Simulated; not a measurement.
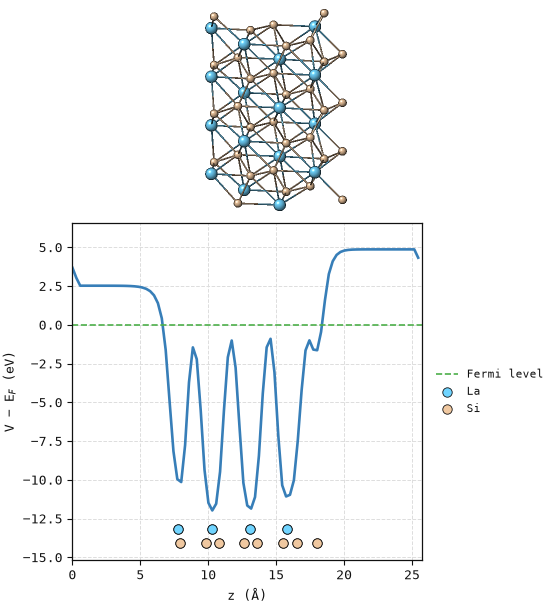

Plane-averaged electrostatic potential energy of an electron across the slab; circles at the bottom mark the heights of the atoms. The structure is drawn too.

The input:

```
crystal:
  lattice:
    - [6.1252767037, 0.0, 0.0]
    - [0.0, 7.5997834825, 0.0]
    - [0.0, 0.0, 25.7363593419]
  atoms:
    - { symbol: La, position: [0.4558802758, 0.163448509, 0.3005202729] }
    - { symbol: La, position: [0.7941197242, 0.663448509, 0.3005202729] }
    - { symbol: Si, position: [0.2908179359, 0.5443490051, 0.3085246554] }
    - { symbol: Si, position: [-0.0408179359, 0.0443490051, 0.3085246554] }
    - { symbol: Si, position: [0.5035998363, 0.4663822752, 0.381084001] }
    - { symbol: Si, position: [0.7464001637, 0.9663822752, 0.381084001] }
    - { symbol: La, position: [0.0021166345, 0.3274915704, 0.4001654668] }
    - { symbol: La, position: [0.2478833655, 0.8274915704, 0.4001654668] }
    - { symbol: Si, position: [0.7488681347, 0.6841811032, 0.4191784379] }
    - { symbol: Si, position: [0.5011318653, 0.1841811032, 0.4191784379] }
    - { symbol: Si, position: [0.0059950563, 0.6286527082, 0.489338268] }
    - { symbol: Si, position: [0.2440049437, 0.1286527082, 0.489338268] }
    - { symbol: La, position: [0.4998782636, 0.4830683647, 0.5079412143] }
    - { symbol: La, position: [0.7501217364, 0.9830683647, 0.5079412143] }
    - { symbol: Si, position: [0.2542367126, 0.8475309838, 0.5278988368] }
    - { symbol: Si, position: [-0.0042367126, 0.3475309838, 0.5278988368] }
    - { symbol: Si, position: [0.5002148412, 0.7893677645, 0.6011176177] }
    - { symbol: Si, position: [0.7497851588, 0.2893677645, 0.6011176177] }
    - { symbol: La, position: [0.0007623673, 0.6468618609, 0.6151117912] }
    - { symbol: La, position: [0.2492376327, 0.1468618609, 0.6151117912] }
    - { symbol: Si, position: [0.7389538613, 0.0089568504, 0.6432371905] }
    - { symbol: Si, position: [0.5110461387, 0.5089568504, 0.6432371905] }
    - { symbol: Si, position: [0.013912139, 0.9313467596, 0.6988942527] }
    - { symbol: Si, position: [0.236087861, 0.4313467596, 0.6988942527] }
basis:
  ecutwfc: 420
kpoints:
  mp_grid: { grid: [6, 5, 1] }
  band_path:
    path: [[0.5, 0, 0], [0, 0, 0], [0, 0.5, 0], [0.5, 0.5, 0], [0, 0, 0]]
    npoints: 12
hamiltonian:
  xc: pbe
scf:
  occupations: { method: gaussian, width: 0.1 }
  n_extra_bands: 94
output:
  forces: true
  eigenvalues: true
  hubbard: { sites: [{ species: La, l: f }] }
  populations: true
  fatbands: true
  write_density: true
  write_potential: true
  elf: true
  volumetric_format: npy
efield:
  axis: 3
  dipole_correction: true
  ramp_width: 0.04
```

Command:
```bash
dft run input.yaml --threads 4 --pin off --max-ram 10240MiB --backend cpu --events-out ev --progress --plain --runs-dir out
```

### Read off the work function of each face.

The work function is 4.87 eV at the right face and 2.53 eV at the left.

### How thick are slab and vacuum?

The outermost atoms are 10.3 Å apart, which leaves 15.5 Å of vacuum in a cell 25.7 Å high.

### Do the two faces differ, and what does that say about the slab's dipole?

The vacuum level is 2.34 eV higher at the right than at the left, so the slab carries a dipole along its normal; the ramp in the vacuum, at or near the edge of the plot, is the dipole correction that keeps each side flat.

Cost: the PBE single point behind this (24 atoms in its input) took 5.1 min on 4 threads of Intel Xeon 6975P-C (Granite Rapids), with a peak memory of 8.2 GiB. The host was shared, and the program was a development build.
